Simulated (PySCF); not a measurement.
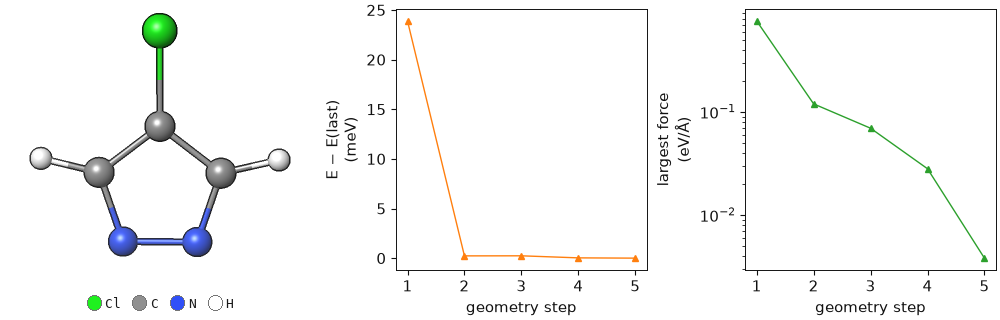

Beside the plot: the molecule at the start.

History of a geometry optimisation. The run: C₃H₂ClN₂ (SMILES Clc1cn[n-]c1) (charge −1), by PBE0-D3(BJ)/def2-SVP, geometry optimisation in PySCF 2.14.0, density fitting.

The optimisation met its thresholds at geometry 5, counting the start as the first. The energy fell by about 24 meV from the first step to the last. The largest force goes from about 0.76 eV/Å at the start to 4 × 10⁻³ eV/Å at the end.

Time and hardware: the PBE0-D3(BJ)/def2-SVP geometry optimisation behind this (8 atoms in its input) needed 22 s of wall time on one thread (processor not recorded).
